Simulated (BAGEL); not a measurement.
# SiH4O4 (SMILES O[Si](O)(O)O): levels of theory compared

Wanted: a comparison of 4 runs (B3LYP/6-31G*, B3LYP/def2-SVP, PBE0/def2-SVP, RI-MP2/def2-SVP) of SiH4O4. 

The results are computed with BAGEL 1.2.2.

**1. The structure to begin with**

SiH4O4: 9 atoms, total charge 0, spin state singlet. As SMILES, `O[Si](O)(O)O`. The coordinates come from a PBE0-D4/def2-TZVP relaxation. This is one conformer, not always the lowest.

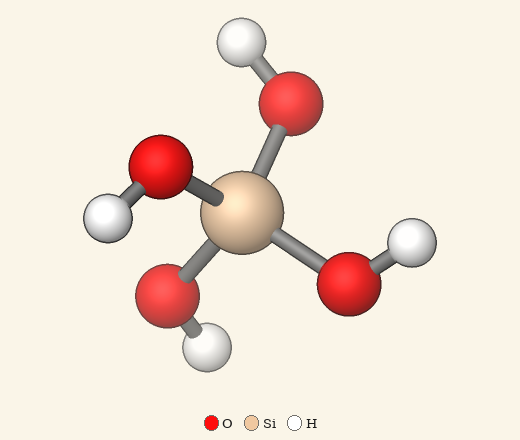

The structure, seen from a chosen angle (oxygen red, silicon light orange, hydrogen white).

**2. A single-point energy at B3LYP/6-31G(d) (density fitting with cc-pvqz-jkfit, spherical functions) (run 1)**

File job.json:

```json
{ "bagel" : [

{
  "title" : "molecule",
  "basis" : "6-31gs.json",
  "df_basis" : "cc-pvqz-jkfit",
  "angstrom" : true,
  "geometry" : [
    { "atom" : "O", "xyz" : [      -0.969050,       0.776350,      -1.057560 ] },
    { "atom" : "Si", "xyz" : [       0.000010,       0.000030,      -0.000040 ] },
    { "atom" : "O", "xyz" : [       1.527610,       0.433680,      -0.372150 ] },
    { "atom" : "O", "xyz" : [      -0.043140,      -1.629280,      -0.059900 ] },
    { "atom" : "O", "xyz" : [      -0.515400,       0.419370,       1.489460 ] },
    { "atom" : "H", "xyz" : [      -0.639460,       0.869750,      -1.952330 ] },
    { "atom" : "H", "xyz" : [       2.226280,      -0.135170,      -0.046190 ] },
    { "atom" : "H", "xyz" : [      -0.768040,      -2.056130,       0.398680 ] },
    { "atom" : "H", "xyz" : [      -0.818790,       1.321420,       1.600040 ] }
  ]
},

{
  "title" : "ks",
  "xc_func" : "b3lyp"
},

{
  "title" : "print",
  "file" : "orbitals.molden",
  "orbitals" : true
}

]}
```

The basis set 6-31G* is read from a file made from the Basis Set Exchange's data (not shown).

Started as:

```bash
$ BAGEL_NUM_THREADS=1 BAGEL job.json > job.out
```

The program printed:

```text
* using 1 threads per process

  ===============================================================
  ===============================================================

  *** Geometry ***

  { "atom" : "O", "xyz" : [     -1.831239,      1.467089,     -1.998499 ] },
  { "atom" : "Si", "xyz" : [      0.000019,      0.000057,     -0.000076 ] },
  { "atom" : "O", "xyz" : [      2.886765,      0.819536,     -0.703262 ] },
  { "atom" : "O", "xyz" : [     -0.081523,     -3.078893,     -0.113195 ] },
  { "atom" : "O", "xyz" : [     -0.973965,      0.792494,      2.814671 ] },
  { "atom" : "H", "xyz" : [     -1.208404,      1.643589,     -3.689369 ] },
  { "atom" : "H", "xyz" : [      4.207059,     -0.255434,     -0.087286 ] },
  { "atom" : "H", "xyz" : [     -1.451385,     -3.885523,      0.753396 ] },
  { "atom" : "H", "xyz" : [     -1.547289,      2.497122,      3.023637 ] },

  Number of auxiliary basis functions:      776

  Since a DF basis is specified, we compute 2- and 3-index integrals:
    o Being stored without compression. Storage requirement is 0.042 GB

  Number of basis functions:       82
  Number of electrons      :       50

    * METHOD: MOLECULE                             1.02

  *** Kohn-Sham DFT ***

    * Removing 17628 points whose weight is below 1.00e-10
    * Grid points: 116526

  === Nuclear Repulsion ===
   269.9772670059

       - DIIS with orbital gradients will be used.

  === KS iteration (b3lyp / 6-31gs.json) ===
      0       -562.68483727          0.14586423           0.78
      1       -566.99208081          0.16749704           0.75
      2       -581.55284888          0.12940962           0.73
      3       -592.43334817          0.03266252           0.77
      4       -592.69843031          0.02511915           0.62
      5       -592.95569118          0.00263679           0.71
      6       -592.95873002          0.00047238           0.72
      7       -592.95884258          0.00004927           0.64
      8       -592.95884337          0.00002272           0.72
      9       -592.95884357          0.00000853           0.66
     10       -592.95884360          0.00000041           0.67
     11       -592.95884360          0.00000013           0.64
     12       -592.95884360          0.00000011           0.72
     13       -592.95884360          0.00000003           0.77
     14       -592.95884360          0.00000001           0.79
    * SCF iteration converged.

    * Permanent dipole moment:
           (   -0.000005,     0.000152,    -0.000210) a.u.

    * METHOD: KS                                  11.45

    * METHOD: PRINT                                0.01

  ===============================================================
```

Wall time 15 s (1 thread of Intel Xeon 6975P-C (Granite Rapids), shared host); peak memory 0.49 GiB.

**3. The energy at B3LYP/def2-SVP (density fitting with cc-pvqz-jkfit) (run 2)**

File input.json:

```json
{ "bagel" : [

{
  "title" : "molecule",
  "basis" : "svp",
  "df_basis" : "cc-pvqz-jkfit",
  "angstrom" : "true",
  "geometry" : [
    { "atom" : "O", "xyz" : [      -0.969050,       0.776350,      -1.057560 ] },
    { "atom" : "Si", "xyz" : [       0.000010,       0.000030,      -0.000040 ] },
    { "atom" : "O", "xyz" : [       1.527610,       0.433680,      -0.372150 ] },
    { "atom" : "O", "xyz" : [      -0.043140,      -1.629280,      -0.059900 ] },
    { "atom" : "O", "xyz" : [      -0.515400,       0.419370,       1.489460 ] },
    { "atom" : "H", "xyz" : [      -0.639460,       0.869750,      -1.952330 ] },
    { "atom" : "H", "xyz" : [       2.226280,      -0.135170,      -0.046190 ] },
    { "atom" : "H", "xyz" : [      -0.768040,      -2.056130,       0.398680 ] },
    { "atom" : "H", "xyz" : [      -0.818790,       1.321420,       1.600040 ] }
  ]
},

{
  "title" : "ks",
  "xc_func" : "b3lyp"
},

{
  "title" : "print",
  "file" : "orbitals.molden",
  "orbitals" : "true"
}

]}
```

Started as:

```bash
$ BAGEL_NUM_THREADS=1 BAGEL input.json > input.out
```

The program printed:

```text
* using 1 threads per process

  ===============================================================
  ===============================================================

  *** Geometry ***

  { "atom" : "O", "xyz" : [     -1.831239,      1.467089,     -1.998499 ] },
  { "atom" : "Si", "xyz" : [      0.000019,      0.000057,     -0.000076 ] },
  { "atom" : "O", "xyz" : [      2.886765,      0.819536,     -0.703262 ] },
  { "atom" : "O", "xyz" : [     -0.081523,     -3.078893,     -0.113195 ] },
  { "atom" : "O", "xyz" : [     -0.973965,      0.792494,      2.814671 ] },
  { "atom" : "H", "xyz" : [     -1.208404,      1.643589,     -3.689369 ] },
  { "atom" : "H", "xyz" : [      4.207059,     -0.255434,     -0.087286 ] },
  { "atom" : "H", "xyz" : [     -1.451385,     -3.885523,      0.753396 ] },
  { "atom" : "H", "xyz" : [     -1.547289,      2.497122,      3.023637 ] },

  Number of auxiliary basis functions:      776

  Since a DF basis is specified, we compute 2- and 3-index integrals:
    o Being stored without compression. Storage requirement is 0.055 GB

  Number of basis functions:       94
  Number of electrons      :       50

    * METHOD: MOLECULE                             1.04

  *** Kohn-Sham DFT ***

    * Removing 17628 points whose weight is below 1.00e-10
    * Grid points: 116526

  === Nuclear Repulsion ===
   269.9772670059

       - DIIS with orbital gradients will be used.

  === KS iteration (b3lyp / svp) ===
      0       -560.53525630          0.15087857           0.72
      1       -563.96223747          0.16693943           0.85
      2       -579.45381993          0.13250991           0.85
      3       -592.06525868          0.03275133           0.69
      4       -592.42374577          0.02163932           0.72
      5       -592.66523367          0.00428558           0.84
      6       -592.67472775          0.00055357           0.78
      7       -592.67493351          0.00011096           0.72
      8       -592.67493547          0.00009124           0.92
      9       -592.67493990          0.00000625           0.75
     10       -592.67493992          0.00000053           0.65
     11       -592.67493992          0.00000046           0.64
     12       -592.67493992          0.00000019           0.70
     13       -592.67493992          0.00000002           0.83
     14       -592.67493992          0.00000001           0.77
    * SCF iteration converged.

    * Permanent dipole moment:
           (   -0.000005,     0.000148,    -0.000200) a.u.

    * METHOD: KS                                  12.37

    * METHOD: PRINT                                0.01

  ===============================================================
```

It took 15 s on 1 thread of Intel Xeon 6975P-C (Granite Rapids), shared host; peak memory 0.53 GiB.

Run 3 isn't shown in full; the table further down has it.

**4. A single-point energy at RI-MP2/def2-SVP (density fitting with cc-pvqz-jkfit) (run 4)**

File job.json:

```json
{ "bagel": [

{
  "title": "molecule",
  "basis": "svp",
  "df_basis": "cc-pvqz-jkfit",
  "angstrom": true,
  "geometry": [
    { "atom": "O", "xyz": [   -0.969050,    0.776350,   -1.057560 ] },
    { "atom": "Si", "xyz": [    0.000010,    0.000030,   -0.000040 ] },
    { "atom": "O", "xyz": [    1.527610,    0.433680,   -0.372150 ] },
    { "atom": "O", "xyz": [   -0.043140,   -1.629280,   -0.059900 ] },
    { "atom": "O", "xyz": [   -0.515400,    0.419370,    1.489460 ] },
    { "atom": "H", "xyz": [   -0.639460,    0.869750,   -1.952330 ] },
    { "atom": "H", "xyz": [    2.226280,   -0.135170,   -0.046190 ] },
    { "atom": "H", "xyz": [   -0.768040,   -2.056130,    0.398680 ] },
    { "atom": "H", "xyz": [   -0.818790,    1.321420,    1.600040 ] }
  ]
},
{ "title": "hf" },
{ "title": "mp2", "ncore": 9 }

]}
```

Started as:

```bash
$ BAGEL_NUM_THREADS=1 BAGEL job.json > job.out
```

The program printed:

```text
* using 1 threads per process

  ===============================================================
  ===============================================================

  *** Geometry ***

  { "atom" : "O", "xyz" : [     -1.831239,      1.467089,     -1.998499 ] },
  { "atom" : "Si", "xyz" : [      0.000019,      0.000057,     -0.000076 ] },
  { "atom" : "O", "xyz" : [      2.886765,      0.819536,     -0.703262 ] },
  { "atom" : "O", "xyz" : [     -0.081523,     -3.078893,     -0.113195 ] },
  { "atom" : "O", "xyz" : [     -0.973965,      0.792494,      2.814671 ] },
  { "atom" : "H", "xyz" : [     -1.208404,      1.643589,     -3.689369 ] },
  { "atom" : "H", "xyz" : [      4.207059,     -0.255434,     -0.087286 ] },
  { "atom" : "H", "xyz" : [     -1.451385,     -3.885523,      0.753396 ] },
  { "atom" : "H", "xyz" : [     -1.547289,      2.497122,      3.023637 ] },

  Number of auxiliary basis functions:      776

  Since a DF basis is specified, we compute 2- and 3-index integrals:
    o Being stored without compression. Storage requirement is 0.055 GB

  Number of basis functions:       94
  Number of electrons      :       50

    * METHOD: MOLECULE                             0.85

  *** RHF ***

  === Nuclear Repulsion ===
   269.9772670059

      * DIIS with orbital gradients will be used.

  === RHF iteration (svp) ===
      0       -590.19659017          0.02494080           0.20
      1       -590.46729817          0.01464673           0.15
      2       -590.58958742          0.00096460           0.13
      3       -590.59043823          0.00014184           0.19
      4       -590.59045927          0.00003077           0.28
      5       -590.59046055          0.00000645           0.24
      6       -590.59046062          0.00000151           0.25
      7       -590.59046062          0.00000036           0.23
      8       -590.59046062          0.00000013           0.22
      9       -590.59046062          0.00000004           0.28
     10       -590.59046062          0.00000001           0.24
     11       -590.59046062          0.00000000           0.17
    * SCF iteration converged.

    * Permanent dipole moment:
           (    0.000009,     0.000160,    -0.000235) a.u.

    * METHOD: HF                                   3.03

  *** RHF ***

  === Nuclear Repulsion ===
   269.9772670059

      * DIIS with orbital gradients will be used.

  === RHF iteration (svp) ===
      0       -590.59046062          0.00000000           0.16
    * SCF iteration converged.

    * Permanent dipole moment:
           (    0.000009,     0.000160,    -0.000235) a.u.

  === DF-MP2 calculation ===

    * freezing 9 orbitals
    * 3-index integral transformation done
    * assembly done

      MP2 correlation energy:   -0.8327310823      0.13

      MP2 total energy:       -591.4231917006

    * METHOD: MP2                                  0.45

  ===============================================================
```

Wall time 6.6 s (1 thread of Intel Xeon 6975P-C (Granite Rapids), shared host); peak memory 0.18 GiB.

**5. The series**

```tsv
run	level	frozen core orbitals	energy (Eh)	dipole moment (D)	HOMO energy (eV)	LUMO energy (eV)	wall time
1	B3LYP/6-31G* (density fitting with cc-pvqz-jkfit, spherical functions)	–	-592.958844	0.00	-8.40	0.93	15 s
2	B3LYP/def2-SVP (density fitting with cc-pvqz-jkfit)	–	-592.674940	0.00	-8.41	0.74	15 s
3	PBE0/def2-SVP (density fitting with cc-pvqz-jkfit)	–	-592.221358	0.00	-8.78	1.14	14 s
4	RI-MP2/def2-SVP (density fitting with cc-pvqz-jkfit)	9	-591.423192	–	–	–	6.6 s
```

**6. Summary of results**

```
                                          quantity          value
                               run 4: total energy  -591.42319 Eh
run 4: correlation energy (9 core orbitals frozen)     -832.7 mEh
```

Over runs 1, 2, 3 the HOMO–LUMO gap runs from 9.16 eV (B3LYP/def2-SVP) to 9.92 eV (PBE0/def2-SVP). Totals of different functionals can't be ranked against each other. All runs together took 50 s, the longest 15 s.
